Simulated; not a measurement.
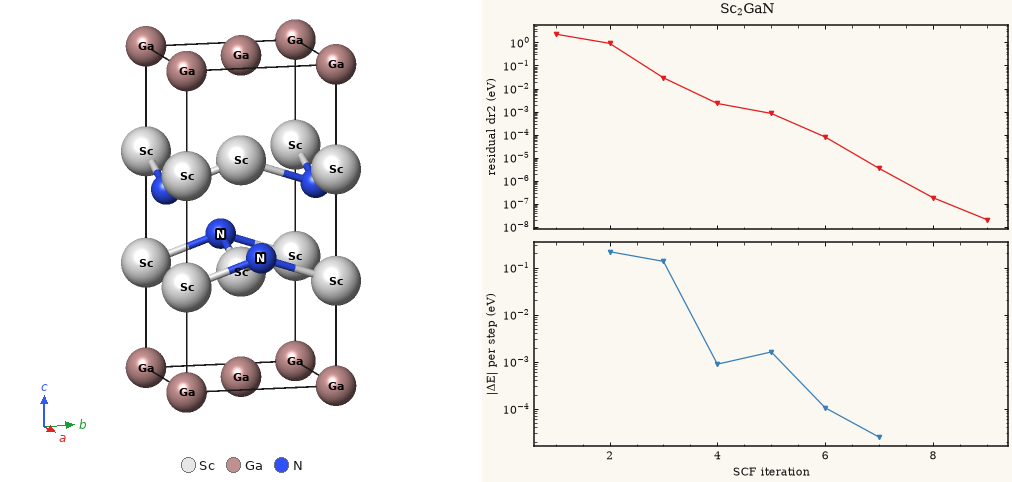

Beside the plot: the structure in its conventional cell.

The plot shows the SCF iterations of a calculation: density residual dr2, step-to-step change of the Harris–Foulkes energy. Energy differences below 3 × 10⁻⁶ eV aren't drawn. The starting density is a sum of atomic densities corrected by a trained network.

Sc2GaN (8 atoms in the cell), run with an electronic-structure code.

```
crystal:
  lattice:
    - [4.1006726126, 0.0, 0.0]
    - [0.0, 4.1006726126, 0.0]
    - [0.0, 0.0, 8.6298615445]
  atoms:
    - { symbol: Sc, position: [0.0, 0.0, 0.3267153915] }
    - { symbol: Sc, position: [0.0, 0.0, 0.6732846085] }
    - { symbol: Sc, position: [0.5, 0.5, 0.6732846085] }
    - { symbol: Sc, position: [0.5, 0.5, 0.3267153915] }
    - { symbol: Ga, position: [0.0, 0.0, 0.0] }
    - { symbol: Ga, position: [0.5, 0.5, 0.0] }
    - { symbol: "N", position: [0.0, 0.5, 0.406867365] }
    - { symbol: "N", position: [0.5, 0.0, 0.593132635] }
basis:
  ecutwfc: 420
kpoints:
  mp_grid: { grid: [10, 10, 4] }
hamiltonian:
  xc: pbe
scf:
  occupations: { method: fermi_dirac, width: 1.0 }
  max_iter: 75
output:
  forces: true
  eigenvalues: true
  stress: true
```

Run as:
```bash
dft run input.yaml --threads 1 --pin off --max-ram 2560MiB --backend cpu --events-out ev --progress --plain --runs-dir out
```

Question: Was self-consistency reached?

Answer: Converged, in 9 iterations. The residual falls at every step.

Question: Is anything amiss with this input?

Answer: The input holds a fault (a smearing of electronvolts). The SCF closed all the same, which doesn't make the results meaningful for the real system.

Cost: the run behind this (8 atoms in its input) took 80 s (wall time) on one thread of Intel Xeon at 2.5 GHz (Skylake/Cascade Lake), with a peak memory of 0.77 GiB. The host was shared with other jobs. The program was a development build.
